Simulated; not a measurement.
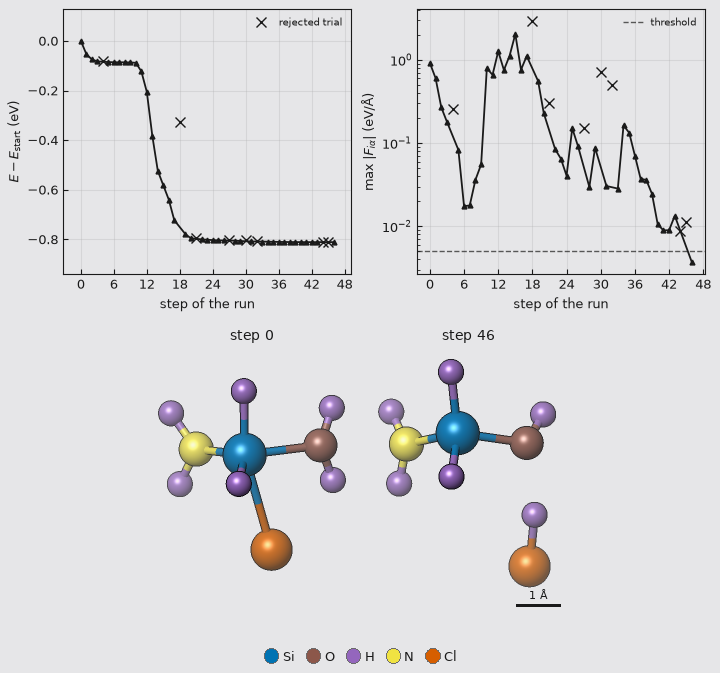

First and last geometry of a relaxation of SiNH₆OCl (started from a transition state, displaced along its imaginary mode), with the history of the run. Style: ball-and-stick. Shown at a tilt.

Level of theory: RKS PBE0-D4/def2-TZVP.

The input:
```yaml
crystal:
  periodic: [false, false, false]
  atoms:
    - {symbol: Si, position_ang: [0.029332, -0.607060, -0.175469]}
    - {symbol: O, position_ang: [1.057991, 0.105874, 1.156193]}
    - {symbol: H, position_ang: [0.731095, -1.668584, -0.926724]}
    - {symbol: H, position_ang: [-0.692832, -1.429370, 0.881015]}
    - {symbol: N, position_ang: [-1.293941, 0.368507, -0.628344]}
    - {symbol: H, position_ang: [1.560511, 0.894265, 0.791712]}
    - {symbol: Cl, position_ang: [1.478450, 0.943103, -1.347151]}
    - {symbol: H, position_ang: [0.638557, 0.255182, 2.024199]}
    - {symbol: H, position_ang: [-1.281647, 1.033856, -1.419536]}
    - {symbol: H, position_ang: [-2.227616, 0.104327, -0.355796]}
basis:
  gaussian: {orbitals: def2-TZVP}
hamiltonian: {xc: pbe0, dispersion: d4}
relax: {f_tol: 0.005, max_steps: 200}
```

Launched with:
```bash
dft run in.yaml --threads 4 --pin off --events-out ev --progress --plain --max-ram 9574MiB
```

### What do the curves and the structures tell?

It converged. The atom that moves furthest after the best rigid fit is Cl7 (1.26 Å). Largest moves by element: Cl 1.26 Å, H 0.86 Å, Si 0.53 Å, N 0.29 Å, O 0.29 Å. Near-neighbour distances that change, for instance: Si1–Cl7 2.424 → 3.883 Å, H6–Cl7 2.141 → 1.306 Å, O2–H6 1.003 → 1.806 Å, Si1–O2 1.827 → 1.672 Å. New bonds form, among them: H6–Cl7 (2.14 → 1.31 Å). Bonds break, among them: O2–H6 (1.00 → 1.81 Å), Si1–Cl7 (2.42 → 3.88 Å). Bond angles that change, for instance: H3–Si1–N5 130.1° → 110.1°, O2–Si1–H4 88.4° → 108.3°, H3–Si1–H4 101.0° → 114.2°. The energy falls by 0.811 eV in 38 accepted moves (46 points after the start). Largest force component: 0.92 eV/Å at the start, 0.0037 eV/Å at the end. The line search rejected the trial steps at points 4, 18, 21, 27, 30, 32, 44, 45 of the run, counted from 0.

Cost: the PBE0-D4/def2-TZVP run behind this (10 atoms in its input) took 1.7 min of wall time on 4 threads of Arm Neoverse V2. The host was shared with other jobs. The program was a development build.
